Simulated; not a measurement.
# CH4O2Si (SMILES O=CO[SiH3]): what the fields show

```xyz
8

O     1.3375   -0.2410    1.2910
C     1.4580    0.3136    0.2184
O     0.4676    0.4537   -0.6802
Si   -1.0790   -0.2205   -0.2356
H     2.4055    0.7772   -0.1583
H    -1.9220    0.1067   -1.4274
H    -0.9674   -1.7026   -0.0547
H    -1.6079    0.4558    0.9911
```

Method: RKS PBE/def2-SVP.

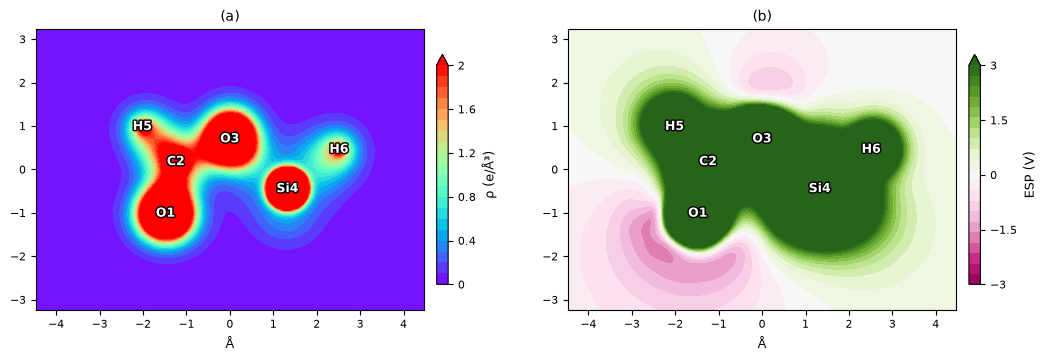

Figure 1. (a) electron density; (b) molecular electrostatic potential on the plane of atoms C2, O3 and Si4.

**Interpret the plot.**

The section cuts through O, C, Si and H sites. C–O (1.21 Å): ρ is about 3.3 e/Å³ halfway. Si–O (1.74 Å): ρ is about 0.91 e/Å³ halfway. C–H (1.12 Å): the density is about 1.9 e/Å³ at the midpoint. C–O (1.34 Å): ρ is about 2.4 e/Å³ halfway, with its minimum of 2 e/Å³ about 0.5 Å from C. Si–H (1.50 Å): ρ is about 0.77 e/Å³ halfway. In this plane, outside the dense part of the molecule, the potential is most negative (−1.7 V) near O1.

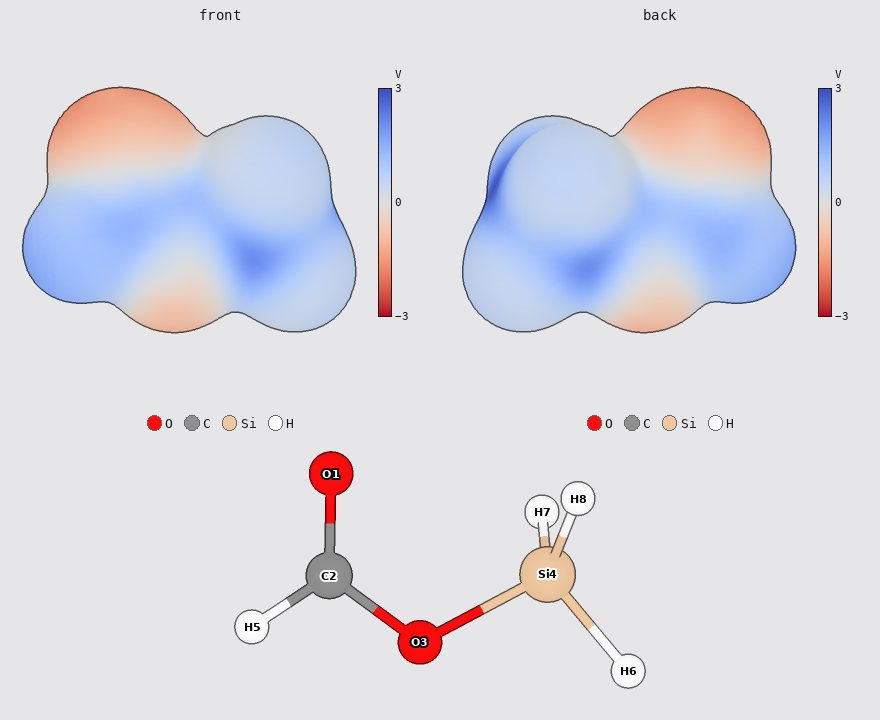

Figure 2. The electrostatic potential painted on the density surface at 0.004 e/bohr³, seen from the front and from behind; the colour scale runs from red (negative) to blue (positive). The bare structure is drawn below in the same view.

**Which sites attract a positive test charge, and which a negative one?**

A positive charge is drawn to the negative regions and a negative charge to the positive ones. The most negative region (about −1.6 V) lies over O1, the most positive (about +2.6 V) over Si4. O1 is a likely acceptor of a hydrogen bond.

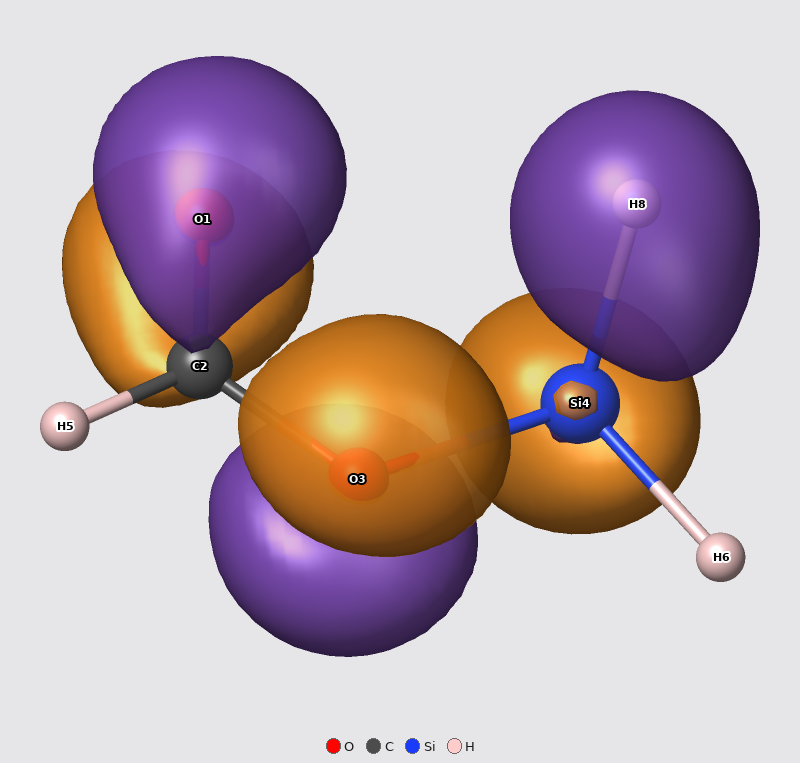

Figure 3. The HOMO−1 at ±0.1 Å⁻³ᐟ² (orange and purple are the two phases), seen at a tilt.

**Describe this orbital and give its energy.**

It lies mainly on O3 (about 40 %), O1 (about 30 %), H8 (about 5 %), H7 (about 5 %) and C2 (about 5 %). Its energy is −7.79 eV.

The PBE/def2-SVP relaxation behind this (8 atoms in its input) took 27 s of wall time on one thread of Arm Neoverse V1, with a peak memory of 0.13 GiB. The command was `dft run input.yaml --threads 1 --pin off --max-ram 2048MiB --backend cpu --events-out ev --progress --plain --runs-dir out`. The host was shared, so the time is rough. The program was a development build.
